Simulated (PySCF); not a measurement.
## SiH₂Cl₂: NMR shielding calculation

The run: NMR shielding calculation of SiH₂Cl₂ (dichlorosilane), SMILES Cl[SiH2]Cl. Method and program: GIAO KT2/pcSseg-1 NMR shielding, non-relativistic, gas phase (PySCF 2.14.0).

The geometry comes from this level: GFN2-xTB. It belongs to a series of runs on one base structure; here: KT2/pcSseg-1; conv 1e-11.

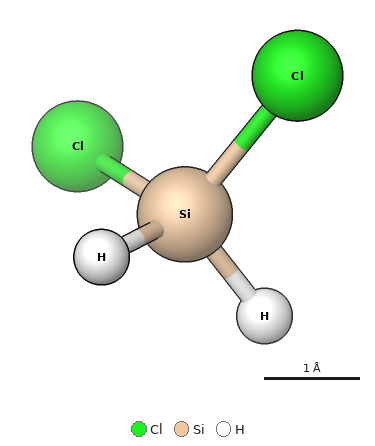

The structure (ball-and-stick view, seen at a tilt).

The input
```
{"job": {"kind": "nmr", "xc": "KT2", "basis": "pcSseg-1", "pop": false, "scf": {"conv": 1e-11}}, "charge": 0, "multiplicity": 1}
Cl    -1.618595     1.052375    -0.047595
Si    -0.001230    -0.139018     0.003698
Cl     1.664937     0.982306    -0.060798
H     -0.012116    -0.886822     1.251711
H     -0.024375    -1.005989    -1.164202
```

The first line tells a small driver script what to run in PySCF; the rest is the geometry in Å.

Run as:
```bash
OMP_NUM_THREADS=1 python <driver script> task.json out
```

What the program printed
```
final grid: 46168 points
cycle   1  E = -1220.4312859404  dE =  2.321e-01  |g| = 3.466e-01  |ddm| = 2.065e+00
cycle   2  E = -1220.4061976755  dE =  2.509e-02  |g| = 4.615e-01  |ddm| = 9.301e-01
cycle   3  E = -1220.4576679121  dE = -5.147e-02  |g| = 5.838e-02  |ddm| = 5.986e-01
cycle   4  E = -1220.4586904046  dE = -1.022e-03  |g| = 1.204e-02  |ddm| = 8.261e-02
cycle   5  E = -1220.4587314930  dE = -4.109e-05  |g| = 2.089e-03  |ddm| = 1.521e-02
cycle   6  E = -1220.4587331979  dE = -1.705e-06  |g| = 4.464e-04  |ddm| = 4.292e-03
cycle   7  E = -1220.4587332468  dE = -4.885e-08  |g| = 7.918e-05  |ddm| = 4.996e-04
cycle   8  E = -1220.4587332486  dE = -1.797e-09  |g| = 1.425e-05  |ddm| = 1.077e-04
cycle   9  E = -1220.4587332486  dE = -4.889e-11  |g| = 1.706e-06  |ddm| = 1.377e-05
cycle  10  E = -1220.4587332486  dE =  8.868e-12  |g| = 2.357e-07  |ddm| = 2.405e-06
converged SCF energy = -1220.4587332486

GIAO shielding tensors (ppm)
atom      isotropic    diamagn.    paramagn.     s11        s22        s33       span
  0 Cl     900.250    1149.985    -249.735    759.128    917.530   1024.092    264.964
  1 Si     363.395     879.314    -515.919    312.703    383.606    393.877     81.174
  2 Cl     900.262    1149.983    -249.720    759.158    917.513   1024.116    264.959
  3 H       25.720      27.772      -2.051     21.100     24.334     31.727     10.627
  4 H       25.723      27.774      -2.051     21.101     24.338     31.730     10.629
```

Results in brief

| quantity | value |
| --- | --- |
| outcome | converged |
| total energy | −1220.458733 hartree |
| HOMO | −7.90 eV |
| LUMO | −0.78 eV |
| dipole moment | 1.32 D |
| isotropic shielding, Cl | 900.2 ppm |
| isotropic shielding, Si | 363.4 ppm |
| isotropic shielding, H | 25.7 ppm |
| hardware | 1 CPU thread, shared host |
| wall time | 3.1 s |
| peak memory | 0.39 GiB |

Remarks

Settings chosen away from the usual ones: KT2/pcSseg-1; conv 1e-11.

Hardware used: one thread of Arm Neoverse V1. The machine was shared with other jobs.
